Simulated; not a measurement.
# The Cr atom: r²SCAN0 and r²SCANh against r²SCAN

How do the levels and moments change when part of the exchange is made exact, and what does it cost? r²SCAN is run first for comparison.

Program: an electronic-structure code. Level of theory: DFT, plane waves (500 eV) with PBE-made PAW files, scalar-relativistic; functionals as named at each step. These are calculated values, not measurements.

**1. The system as given**

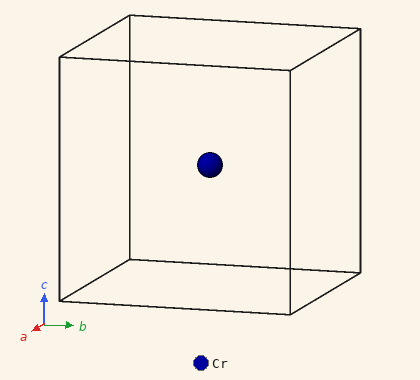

The box with its atom (chromium blue).

Periodic box: 14.0 × 14.4 × 14.8 Å.

As a file:

```xyz
1
Lattice="14.0000 0.0000 0.0000 0.0000 14.4000 0.0000 0.0000 0.0000 14.8000" Properties=species:S:1:pos:R:3 pbc="T T T"
Cr    7.0000    7.2000    7.4000
```

**2. r²SCAN**

The run with r²SCAN.

File input.yaml:

```yaml
crystal:
  lattice:
    - [14.0, 0.0, 0.0]
    - [0.0, 14.4, 0.0]
    - [0.0, 0.0, 14.8]
  atoms:
    - { symbol: Cr, position: [0.5, 0.5, 0.5], spin: 6.0 }
  symmetry: { detect: false, time_reversal: true }
hamiltonian:
  xc: r2scan
  pseudopotentials:
    kind: paw
    paw:
      Cr: "pseudopotentials/Cr.paw"
basis:
  ecutwfc: 500
  fft_grid_basis: typed
kpoints:
  mp_grid: { grid: [1, 1, 1], shift: [0, 0, 0] }
magnetization:
  spin_polarized: true
scf:
  occupations: { method: fermi_dirac, width: 0.01 }
```

Command:

```
dft run input.yaml --threads 4 --pin off --max-ram 10240MiB --backend cpu --events-out ev --progress --plain --runs-dir out
```

What it wrote, shortened:

```text
Warning: RAYON_NUM_THREADS=4 ignored (pool sized by the plan → 4); use --threads N
[...]
Pseudopotentials: kind: paw
Pseudopotential: Cr, paw, valence charge 14, recommended cutoff 500 eV (meta_gga), <dir>
Functional definition: r2SCAN
[...]
Crystal: 1 atoms, lattice volume = 2983.680 Å³
Basis set: ecut = 500 eV, 75747 PW (Γ), exchange–correlation on 432×432×432 points (64 copies of the dense FFT grid, shifted against one another)
Bands: 14, of which v1, the nominal top of the filled ones, is band 7 counted from 1 (6 counted from 0)
Symmetry: 1 space group operations
k-points: 1
[...]
Starting moments: Σ|m| = 6 μB on 1 of 1 site
[...]
SCF iter   1: F=—  HF=-3379.338785 eV  |F-HF|=—  |Δ(HF+E_count)|=         —  Δρ=3.33e-3 (↑3.33e-3 ↓1.82e-4)  dr2=3.71e-1  dr2_τ=3.64e-3  dr2_m=8.08e-2  M=6.000 μB ∫|m|=6.005 μB  β_m=1.00  ethr=2.96e-3  ⟨swp⟩=1.5  Hψ=254  notcnv=0
[...]
spin=Collinear: Resta preconditioning applied to the charge; magnetization (m = ρ↑ − ρ↓) channel mixes plain (no charge-response kernel on spin).
[...]
SCF iter  12: F=-3379.227052 eV  HF=-3379.227052 eV  |F-HF|=3.46e-11  |Δ(HF+E_count)|=   3.14e-9  Δρ=4.52e-8 (↑4.52e-8 ↓7.63e-9)  dr2=4.92e-11  dr2_τ=6.43e-13  dr2_m=1.82e-11  M=6.000 μB ∫|m|=6.005 μB  ethr=1.00e-12  ⟨swp⟩=1.0  Hψ=101  notcnv=0
[...]
iteration 12: the least curvature of the free energy that was read at this close is 0.549 (0.751 in the run's own bands): not negative
this state was not tested for a lower state beside it, because the mixer in use, unlike msr1, does not test its closes by its own steps (another_mixer; see scf.mixing.algorithm and scf.lower_state_search)
SCF converged after 12 iterations
an eigenvalue changed by more than its tolerance at an iteration that met the thresholds in force, so the SCF went on 2 times, its first undamped step at iteration 11: the last check found none over its tolerance
Magnetization: 6.0000 μB (10.0000 up, 4.0000 down)
Absolute magnetization: 6.0048 μB (∫|ρ↑−ρ↓|, with the PAW one-centre terms)
Spin contamination: 0.0001 ħ² per cell (⟨S²⟩ above its minimum at these occupations)
Per-site moments (μB) at R_I (Å): [(5.9999306051537795, 5.775)]
Free energy (F): -3379.227052 eV
[...]
E sigma→0 (E₀):  -3379.227052 eV
Fermi energy:    -2.361034 eV
[...]
--- Band table (eV) ---
  k-point 0 ↑: bands = ["-77.6428", "-47.9278", "-47.9278", "-47.9278", "-4.6150", "-3.7729", "-3.7729", "-3.7729", "-3.7729", "-3.7729", "-0.9552", "-0.9543", "-0.9532", "0.0613"]
[...]
```

Wall time 8.7 min (4 threads of Arm Neoverse V1, shared host); peak memory 5.8 GiB.

**3. r²SCAN0 single point**

The run with r²SCAN0.

Changes to input.yaml since step 2:

```diff
@@ -9,3 +9,3 @@
 hamiltonian:
-  xc: r2scan
+  xc: r2scan0
   pseudopotentials:
```

Command:

```
dft run input.yaml --threads 4 --pin off --max-ram 10240MiB --backend cpu --events-out ev --progress --plain --runs-dir out
```

What it wrote, shortened:

```text
Warning: RAYON_NUM_THREADS=4 ignored (pool sized by the plan → 4); use --threads N
[...]
Pseudopotentials: kind: paw
Pseudopotential: Cr, paw, valence charge 14, recommended cutoff 500 eV (meta_gga), <dir>
Functional definition: r2SCAN0
[...]
Crystal: 1 atoms, lattice volume = 2983.680 Å³
Basis set: ecut = 500 eV, 75747 PW (Γ), exchange–correlation on 432×432×432 points (64 copies of the dense FFT grid, shifted against one another)
Bands: 14, of which v1, the nominal top of the filled ones, is band 7 counted from 1 (6 counted from 0)
Symmetry: 1 space group operations
k-points: 1
[...]
Starting moments: Σ|m| = 6 μB on 1 of 1 site
[...]
SCF iter   1: F=—  HF=-3377.158098 eV  |F-HF|=—  |Δ(HF+E_count)|=         —  Δρ=1.20e-2 (↑6.67e-3 ↓1.20e-2)  dr2=9.96e-1  dr2_τ=8.63e-2  dr2_m=2.38e0  M=6.000 μB ∫|m|=6.005 μB  β_m=0.30  ethr=6.95e-3  ⟨swp⟩=13.0  Hψ=192  notcnv=0
[...]
hybrid SCF converged: 2 outer / 16 inner (+9 warm-up), last move |dexx| = 1.97e-7 eV, tail = 9.36e-9 eV
an eigenvalue changed by more than its tolerance at an iteration that met the thresholds in force, so the SCF went on 6 times, the last inner SCF's first undamped step at iteration 4 of its own: the last check found none over its tolerance
Magnetization: 6.0000 μB (10.0000 up, 4.0000 down)
Absolute magnetization: 6.0048 μB (∫|ρ↑−ρ↓|, with the PAW one-centre terms)
Spin contamination: 0.0001 ħ² per cell (⟨S²⟩ above its minimum at these occupations)
Per-site moments (μB) at R_I (Å): [(5.999925776682077, 5.775)]
Free energy (F): -3378.432122 eV
Frozen-core exchange: fock
[...]
E sigma→0 (E₀):  -3378.432122 eV
Fermi energy:    -2.829059 eV
[...]
--- Band table (eV) ---
  k-point 0 ↑: bands = ["-82.0557", "-51.3670", "-51.3670", "-51.3670", "-5.3522", "-5.3522", "-5.3522", "-5.3522", "-5.3522", "-5.0788", "-0.4323"]
[...]
  guard bands above this table: 3 of the run's 14 bands. The solve was not asked for them (output.publish_guard_bands: true or output.eigenvalues: true publishes all)
```

Wall time 4.2 min (4 threads of Arm Neoverse V1, shared host); peak memory 6.2 GiB.

**4. r²SCANh single point**

The run with r²SCANh.

Changes to input.yaml since step 3:

```diff
@@ -9,3 +9,3 @@
 hamiltonian:
-  xc: r2scan0
+  xc: r2scanh
   pseudopotentials:
@@ -23 +23,6 @@
   occupations: { method: fermi_dirac, width: 0.01 }
+output:
+  write_density: true
+  write_potential: true
+  elf: true
+  volumetric_format: npy
```

Command:

```
dft run input.yaml --threads 4 --pin off --max-ram 10240MiB --backend cpu --events-out ev --progress --plain --runs-dir out
```

What it wrote:

```text
Warning: RAYON_NUM_THREADS=4 ignored (pool sized by the plan → 4); use --threads N
Engine: dft, aarch64-unknown-linux-gnu
Pseudopotentials: kind: paw
Pseudopotential: Cr, paw, valence charge 14, recommended cutoff 500 eV (meta_gga), <dir>
Functional definition: r2SCANh
  parameter a = 0.1
  parameter k0 = 0.174
  parameter k1 = 0.065
  parameter a1 = 4.9479
  exchange = (1 - a)*r2scan_x(k0 = k0, k1 = k1, a1 = a1) + a*exact_x
  correlation = r2scan_c
Crystal: 1 atoms, lattice volume = 2983.680 Å³
Basis set: ecut = 500 eV, 75747 PW (Γ), exchange–correlation on 432×432×432 points (64 copies of the dense FFT grid, shifted against one another)
Bands: 14, of which v1, the nominal top of the filled ones, is band 7 counted from 1 (6 counted from 0)
Symmetry: 1 space group operations
k-points: 1
Non-local potential: Cr, projectors of the file, l = 0: 3, l = 1: 2, l = 2: 3, l = 3: 1
PAW form: soft (Blöchl's): semilocal exchange-correlation on the pseudo side does not see the compensation charge
PAW frozen core: Cr, regenerated for the run's functional, and the local potential with it (the file was generated under x = pbe(κ = 0.804, μ = 0.2195149727645171), c = pbe(β = 0.06672455060314922))
PAW one-centre angular grid: Cr, 590 points (default); XC on 160 Gauss nodes
Initial density: superposition of atomic densities (neutral atoms: chi_scale 0, normalization atom)
Starting moments: Σ|m| = 6 μB on 1 of 1 site
Initial wavefunctions: pseudopotential atomic-orbital guess
Functional: x = r2scan, c = r2scan; τ floored in thin density (d = 2e-4 eV/Å³), warm-up for x = 0.9 r2scan + 0.1 exact, c = r2scan; τ floored in thin density (d = 2e-4 eV/Å³)
iter 1 solved again at ethr=7.01e-3 eV; its pass at ethr=1.00e-1 eV (dr2=9.81e-1 eV) is discarded
SCF iter   1: F=—  HF=-3377.159901 eV  |F-HF|=—  |Δ(HF+E_count)|=         —  Δρ=1.20e-2 (↑6.65e-3 ↓1.20e-2)  dr2=1.00e0  dr2_τ=8.63e-2  dr2_m=2.38e0  M=6.000 μB ∫|m|=6.005 μB  β_m=0.30  ethr=7.01e-3  ⟨swp⟩=13.0  Hψ=192  notcnv=0
preconditioner: auto → none  [insulator: Δε(μ)=1.561 eV  Ē_g=5.139 eV  σ=0.010 eV  W_gap=1.00  n_scr=80 (ndim 8)  ℏωp=1.7 eV  f_vac=0.920  D(μ)=0.00/eV (n_scr^D=0)]
iter 2 solved again at ethr=1.10e-4 eV; its pass at ethr=7.01e-3 eV (dr2=1.54e-2 eV) is discarded
SCF iter   2: F=—  HF=-3377.725414 eV  |F-HF|=—  |Δ(HF+E_count)|=   5.66e-1  Δρ=8.40e-3 (↑8.40e-3 ↓7.98e-3)  dr2=1.35e-2  dr2_τ=8.17e-2  dr2_m=1.83e0  M=6.000 μB ∫|m|=6.005 μB  β_m=0.30  ethr=1.10e-4  ⟨swp⟩=4.0  Hψ=195  notcnv=0  defer=13
eigensolver tolerance schedule: the retry pair's looser diagonalisation over-reported the residual by 0.14 of it (diagonalisation noise at 0.15 of the residual, at the tolerance the schedule requests for it); recorded, not acted on — ethr = c·dr2/N_el stays at c = 1.0e-1
SCF iter   3: F=—  HF=-3378.314971 eV  |F-HF|=—  |Δ(HF+E_count)|=   5.90e-1  Δρ=6.52e-3 (↑6.52e-3 ↓5.85e-3)  dr2=7.24e-3  dr2_τ=4.59e-2  dr2_m=1.04e0  M=6.000 μB ∫|m|=6.005 μB  β_m=1.00  ethr=9.63e-5  ⟨swp⟩=5.0  Hψ=108  notcnv=0  defer=10
SCF iter   4: F=—  HF=-3379.283487 eV  |F-HF|=—  |Δ(HF+E_count)|=   9.69e-1  Δρ=5.39e-4 (↑5.39e-4 ↓4.69e-4)  dr2=1.04e-3  dr2_τ=4.08e-4  dr2_m=6.83e-3  M=6.000 μB ∫|m|=6.005 μB  β_m=1.00  ethr=5.17e-5  ⟨swp⟩=5.0  Hψ=121  notcnv=0  defer=14
SCF iter   5: F=—  HF=-3379.249966 eV  |F-HF|=—  |Δ(HF+E_count)|=   3.35e-2  Δρ=1.56e-4 (↑1.56e-4 ↓1.36e-4)  dr2=5.11e-4  dr2_τ=1.86e-5  dr2_m=4.77e-4  M=6.000 μB ∫|m|=6.005 μB  β_m=1.00  ethr=7.45e-6  ⟨swp⟩=4.5  Hψ=111  notcnv=0  defer=14
SCF iter   6: F=—  HF=-3379.233592 eV  |F-HF|=—  |Δ(HF+E_count)|=   1.64e-2  Δρ=1.39e-4 (↑1.39e-4 ↓7.41e-5)  dr2=2.55e-4  dr2_τ=5.15e-6  dr2_m=2.90e-4  M=6.000 μB ∫|m|=6.005 μB  β_m=1.00  ethr=3.65e-6  ⟨swp⟩=6.5  Hψ=136  notcnv=0  defer=10
SCF iter   7: F=—  HF=-3379.227518 eV  |F-HF|=—  |Δ(HF+E_count)|=   6.07e-3  Δρ=1.36e-4 (↑1.36e-4 ↓1.72e-5)  dr2=5.01e-4  dr2_τ=4.34e-6  dr2_m=1.35e-4  M=6.000 μB ∫|m|=6.005 μB  β_m=0.30  ethr=1.82e-6  ⟨swp⟩=5.0  Hψ=108  notcnv=0  defer=10
Mixer restart at iter 7: flushing history
spin-set hold released at iteration 7 (site moments contracting): the magnetisation degrees of freedom join the quasi-Newton model from the next iteration; the mixer history was flushed
SCF iter   8: F=—  HF=-3379.225500 eV  |F-HF|=—  |Δ(HF+E_count)|=   2.02e-3  Δρ=1.00e-4 (↑1.00e-4 ↓3.98e-5)  dr2=1.63e-4  dr2_τ=4.36e-6  dr2_m=1.24e-4  M=6.000 μB ∫|m|=6.005 μB  β_m=0.65  ethr=1.82e-6  ⟨swp⟩=5.0  Hψ=103  notcnv=0  defer=10
SCF iter   9: F=-3379.226782 eV  HF=-3379.226931 eV  |F-HF|=1.50e-4  |Δ(HF+E_count)|=   1.43e-3  Δρ=1.23e-4 (↑1.23e-4 ↓3.67e-5)  dr2=2.11e-4  dr2_τ=8.47e-6  dr2_m=1.70e-4  M=6.000 μB ∫|m|=6.005 μB  ethr=1.17e-6  ⟨swp⟩=5.5  Hψ=126  notcnv=0  defer=11
SCF 1 stopped early in 9 iterations: F = -3379.226782 eV  dr2 = 2.11e-4
Initial density: handed on by an earlier stage of this run
Starting moments: Σ|m| = 6 μB on 1 of 1 site; this step starts from the density that it was given
Initial wavefunctions: those handed on with the density
Functional: x = 0.9 r2scan + 0.1 exact, c = r2scan; τ floored in thin density (d = 2e-4 eV/Å³)
Exchange kernel: α = 0.1000, full range, Wigner–Seitz truncation, v(0) = 7101.2511 eV·Å³, q-mesh 1×1×1, nearest image of the exchange supercell L = 14.00 Å, pair-density grid 72×72×72, without the augmentation charges, whose exchange is taken in its separable form (sized by the pseudopotential files, 108×108×108 at the most)
Frozen-core exchange: fock
SCF iter   1: F=—  HF=-3378.902588 eV  |F-HF|=—  |Δ(HF+E_count)|=         —  Δρ=3.02e-4 (↑3.02e-4 ↓3.62e-5)  dr2=4.29e-3  dr2_τ=5.90e-5  dr2_m=5.42e-4  M=6.000 μB ∫|m|=6.005 μB  β_m=0.30  ethr=1.50e-5  ⟨swp⟩=14.0  Hψ=200  notcnv=3
preconditioner: auto → none  [insulator: Δε(μ)=3.741 eV  Ē_g=4.922 eV  σ=0.010 eV  W_gap=1.00  n_scr=80 (ndim 8)  ℏωp=1.7 eV  f_vac=0.933  D(μ)=0.00/eV (n_scr^D=0)]
SCF iter   2: F=—  HF=-3378.902197 eV  |F-HF|=—  |Δ(HF+E_count)|=   3.91e-4  Δρ=1.33e-4 (↑1.33e-4 ↓2.12e-5)  dr2=9.15e-4  dr2_τ=9.25e-6  dr2_m=1.17e-4  M=6.000 μB ∫|m|=6.005 μB  β_m=0.44  ethr=1.50e-5  ⟨swp⟩=5.5  Hψ=99  notcnv=0  defer=3
SCF iter   3: F=—  HF=-3378.901991 eV  |F-HF|=—  |Δ(HF+E_count)|=   2.06e-4  Δρ=7.32e-5 (↑7.32e-5 ↓6.57e-6)  dr2=1.10e-4  dr2_τ=4.50e-6  dr2_m=3.63e-5  M=6.000 μB ∫|m|=6.005 μB  β_m=0.65  ethr=6.53e-6  ⟨swp⟩=4.0  Hψ=86  notcnv=0  defer=11
SCF iter   4: F=—  HF=-3378.901999 eV  |F-HF|=—  |Δ(HF+E_count)|=   7.95e-6  Δρ=7.26e-5 (↑7.26e-5 ↓8.60e-6)  dr2=2.08e-4  dr2_τ=1.99e-6  dr2_m=2.96e-5  M=6.000 μB ∫|m|=6.005 μB  β_m=0.57  ethr=7.83e-7  ⟨swp⟩=5.0  Hψ=108  notcnv=0  defer=8
SCF iter   5: F=—  HF=-3378.901891 eV  |F-HF|=—  |Δ(HF+E_count)|=   1.08e-4  Δρ=3.31e-5 (↑3.31e-5 ↓4.04e-6)  dr2=4.70e-5  dr2_τ=3.54e-7  dr2_m=6.16e-6  M=6.000 μB ∫|m|=6.005 μB  β_m=0.70  ethr=7.83e-7  ⟨swp⟩=5.0  Hψ=82  notcnv=0  defer=12
SCF iter   6: F=—  HF=-3378.901953 eV  |F-HF|=—  |Δ(HF+E_count)|=   6.20e-5  Δρ=4.37e-6 (↑4.37e-6 ↓9.97e-7)  dr2=7.96e-7  dr2_τ=3.79e-9  dr2_m=9.39e-8  M=6.000 μB ∫|m|=6.005 μB  β_m=0.66  ethr=3.35e-7  ⟨swp⟩=5.5  Hψ=104  notcnv=0  defer=8
SCF iter   7: F=-3378.901955 eV  HF=-3378.901955 eV  |F-HF|=1.06e-7  |Δ(HF+E_count)|=   2.34e-6  Δρ=5.82e-7 (↑5.82e-7 ↓3.02e-7)  dr2=1.77e-8  dr2_τ=1.41e-10  dr2_m=1.29e-9  M=6.000 μB ∫|m|=6.005 μB  ethr=5.66e-9  ⟨swp⟩=4.0  Hψ=79  notcnv=0  defer=7
SCF 2 converged in 7 iterations: F = -3378.901955 eV  dr2 = 1.77e-8
hybrid outer 1: dexx = +4.192e-4 eV, tail = 3.18e-7 eV
Exchange kernel: α = 0.1000, full range, Wigner–Seitz truncation, v(0) = 7101.2511 eV·Å³, q-mesh 1×1×1, nearest image of the exchange supercell L = 14.00 Å, pair-density grid 72×72×72, without the augmentation charges, whose exchange is taken in its separable form (sized by the pseudopotential files, 108×108×108 at the most)
Frozen-core exchange: fock
SCF iter   1: F=—  HF=-3378.901958 eV  |F-HF|=—  |Δ(HF+E_count)|=         —  Δρ=6.96e-7 (↑6.96e-7 ↓2.61e-7)  dr2=1.52e-8  dr2_τ=1.16e-9  dr2_m=2.52e-9  M=6.000 μB ∫|m|=6.005 μB  β_m=0.30  ethr=1.14e-8  ⟨swp⟩=13.5  Hψ=201  notcnv=2
preconditioner: auto → none  [insulator: Δε(μ)=3.659 eV  Ē_g=4.798 eV  σ=0.010 eV  W_gap=1.00  n_scr=80 (ndim 8)  ℏωp=1.7 eV  f_vac=0.933  D(μ)=0.00/eV (n_scr^D=0)]
iter 2 met the thresholds in force, and the SCF goes on: an eigenvalue changes by 15.19 meV, over its tolerance of 10.00 meV (output.eigenvalues, Limitations)
SCF iter   2: F=-3378.901958 eV  HF=-3378.901958 eV  |F-HF|=1.60e-8  |Δ(HF+E_count)|=   9.65e-8  Δρ=3.95e-7 (↑3.95e-7 ↓1.96e-7)  dr2=5.34e-9  dr2_τ=4.90e-10  dr2_m=7.45e-10  M=6.000 μB ∫|m|=6.005 μB  β_m=0.53  ethr=1.08e-10  ⟨swp⟩=4.0  Hψ=83  notcnv=0  defer=9
Mixer restart at iter 2: flushing history
iter 3 met the thresholds in force, and the SCF goes on: an eigenvalue changes by 10.26 meV, over its tolerance of 10.00 meV (output.eigenvalues, Limitations)
SCF iter   3: F=-3378.901958 eV  HF=-3378.901958 eV  |F-HF|=1.71e-9  |Δ(HF+E_count)|=   1.70e-8  Δρ=3.71e-7 (↑3.71e-7 ↓7.40e-8)  dr2=4.22e-9  dr2_τ=6.30e-11  dr2_m=6.92e-10  M=6.000 μB ∫|m|=6.005 μB  β_m=1.00  ethr=3.81e-11  ⟨swp⟩=4.0  Hψ=84  notcnv=0  defer=11
Mixer restart at iter 3: flushing history
SCF iter   4: F=-3378.901958 eV  HF=-3378.901958 eV  |F-HF|=1.11e-8  |Δ(HF+E_count)|=   4.00e-9  Δρ=5.81e-7 (↑5.81e-7 ↓8.24e-8)  dr2=1.08e-8  dr2_τ=1.29e-10  dr2_m=1.76e-9  M=6.000 μB ∫|m|=6.005 μB  ethr=3.02e-11  ⟨swp⟩=4.5  Hψ=102  notcnv=0  defer=10
SCF 3 converged in 4 iterations: F = -3378.901958 eV  dr2 = 1.08e-8
hybrid outer 2: dexx = +2.389e-9 eV, tail = 3.44e-8 eV, Δε = 4.04e-4 eV (about 1.52e-4 eV left of the loop's levels)
WARN: The output density's exchange-correlation potential varies sharply where the density is thin. Do not read a vacuum level from v_tot or v_xc, or from such a field of the output density. On a cell that repeats whose density bears no net charge and no dipole along the vacuum's axis use v_es (v_loc + v_h of the components); under efield.dipole_correction with no amplitude use v_es + v_field, which holds any external_charges[].barrier, or the levels of the report's work_function block, which leave it out; under a non-zero efield.amplitude the vacuum is tilted and has no level; on a cell that repeats and bears such a dipole with no correction it is tilted too, and efield.dipole_correction with no amplitude gives each side of its ramp a level where efield: is served; in a cell that repeats whose density bears a net charge (total_charge, or a fill off its count) it is curved and has none; of a slab under crystal.periodic whose density bears no net charge use v_es, which has a level on each side, short of where the two are joined; of another it falls or rises all the way out and has none; of a slab beside external_charges read slab_vacuum_level instead, which it has where they leave it neutral. The grid or the basis barely resolves most such structure, and the values can differ between equally converged runs; as a rule a tighter scf.convergence.dr2_threshold does not remove it. Where the density itself ripples (under the LDA too) a higher basis.ecutwfc lessens it. The files hold the spikes' plane waves up to the density's cutoff. Files: v_tot_of_output_density and the like, and their columns of v_z.tsv (output.write_potential); v_xc_of_output_density and the like, and their columns of v_comp_z.tsv (output.write_potential_components). Measured: with its Gaussian average of σ = 0.25 Å subtracted twice, the exchange-correlation potential is over 0.1 eV at 113512 of the grid points where the equally averaged density (valence and model cores) is under 1e-3 e/Å³, and 1.94 eV at the most among them, at an averaged density of 1.1e-7 e/Å³. The input density's (outcome.potential() and, of a run that writes arrays, v_tot and v_xc) is over 0.1 eV, so measured, at 113519 points of its own thin density, 1.94 eV at the most. See output.write_potential in the manual, Limitations
this state was not tested for a lower state beside it, because the functional holds exact exchange (a hybrid, or Hartree-Fock), whose exchange loop this test does not read (fock_operator); the stability check (scf.self_checks: high) cannot read this state: a pseudopotential is PAW: the check reads norm-conserving sets alone
hybrid SCF converged: 2 outer / 11 inner (+9 warm-up), last move |dexx| = 2.39e-9 eV, tail = 3.44e-8 eV
an eigenvalue changed by more than its tolerance at an iteration that met the thresholds in force, so the SCF went on 2 times, the last inner SCF's first undamped step at iteration 3 of its own: the last check found none over its tolerance
Magnetization: 6.0000 μB (10.0000 up, 4.0000 down)
Absolute magnetization: 6.0048 μB (∫|ρ↑−ρ↓|, with the PAW one-centre terms)
Spin contamination: 0.0001 ħ² per cell (⟨S²⟩ above its minimum at these occupations)
Per-site moments (μB) at R_I (Å): [(5.999930549042774, 5.775)]
Free energy (F): -3378.901958 eV
Frozen-core exchange: fock
Harris-Foulkes:  -3378.901958 eV  (|F-HF|=1.11e-8)
Internal energy: -3378.901958 eV  (E = F + TS)
E sigma→0 (E₀):  -3378.901958 eV
Fermi energy:    -2.560827 eV
--- Per-component energies (eV) ---
  E_band       = -457.013314
  E_kinetic    = 346.298011
  E_local      = -3953.659205  (includes V_loc(G=0)·N_el)
  E_nonlocal   = 94.399749
  E_hartree    = 1760.719543
  E_xc         = -120.161741
  E_vxc        = -176.655349  (∫ρ·V_xc dr)
  E_exx        = -25.479555  (= α·E_x^exact, valence–valence)
  E_paw        = -1202.803448  (= ΣΔE_a)
  E_vpaw       = -250.995910  (= ΣTr[D̂ρ^β])
  E_aug_tail   = 0.000231  (compensation charges beyond the density's cutoff)
  E_vtau       = 13.111771  (kinetic-family band-sum trace: ∫τ·v_τ [+ j·A + Jᵃ·Aᵃ] dr)
  E_ewald      = -277.901696
  E_core_change = -0.313846  (= ΣΔE_core)
  E_smearing   = -0.000000  (= −TS)
  E_closure    = 0.000000  (closes the sum)
  Σ components = -3378.901958   (vs F -3378.901958, Δ=0.00e0)
--- Band table (eV) ---
  k-point 0 ↑: bands = ["-79.4024", "-49.2965", "-49.2965", "-49.2965", "-4.8010", "-4.3932", "-4.3932", "-4.3932", "-4.3932", "-4.3932", "-0.7349", "-0.7336"]
  k-point 0 ↓: bands = ["-73.4994", "-43.1516", "-43.1516", "-43.1516", "-0.6389", "0.2530", "0.6384", "0.6665", "0.6971", "0.7926", "0.8379", "1.1619"]
  guard bands above this table: 2 of the run's 14 bands. The solve was not asked for them (output.publish_guard_bands: true or output.eigenvalues: true publishes all)
```

It took 3.4 min on 4 threads of Arm Neoverse V1, shared host; peak memory 6.2 GiB.

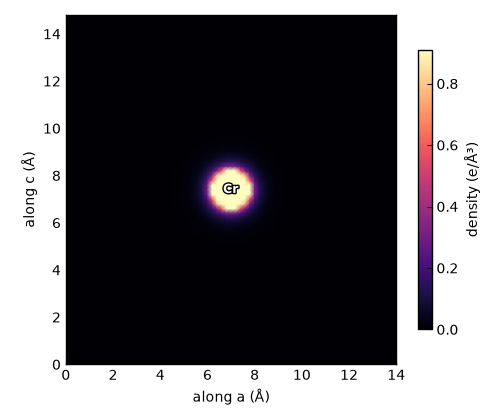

Density in a lattice plane of the grid's cell (edges 14.00 and 14.80 Å, at 0.500 of the third edge), which holds Cr. Only atoms in the plane are labelled; the density scale stops at 0.91 e/Å³. It is the smooth density of the valence electrons, not physical close to the nuclei.

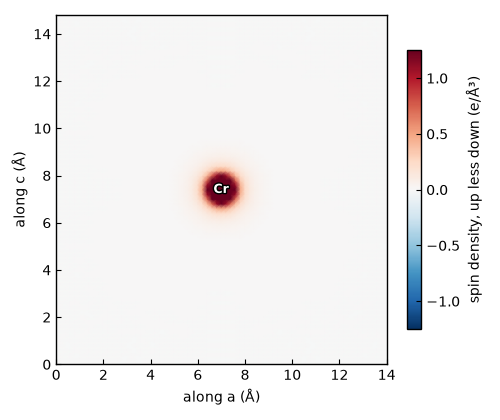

Spin density in a lattice plane of the grid's cell (edges 14.00 and 14.80 Å, at 0.500 of the third edge), which holds Cr.

**5. Side by side**

| functional | gap between levels | Fermi energy (eV) | magnetic state | SCF cycles | exchange loops | CPU time |
| --- | --- | --- | --- | --- | --- | --- |
| r²SCAN | 2.82 eV | -2.361 | total moment 6.00 μB | 12 | - | 34 min |
| r²SCAN0 | 4.50 eV | -2.829 | total moment 6.00 μB | 25 | 2 | 16 min |
| r²SCANh | 3.66 eV | -2.561 | total moment 6.00 μB | 20 | 2 | 13 min |

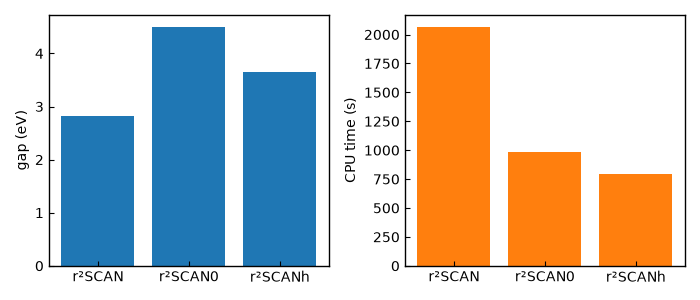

Gap and CPU time by functional.

[end of part 1 of 2]
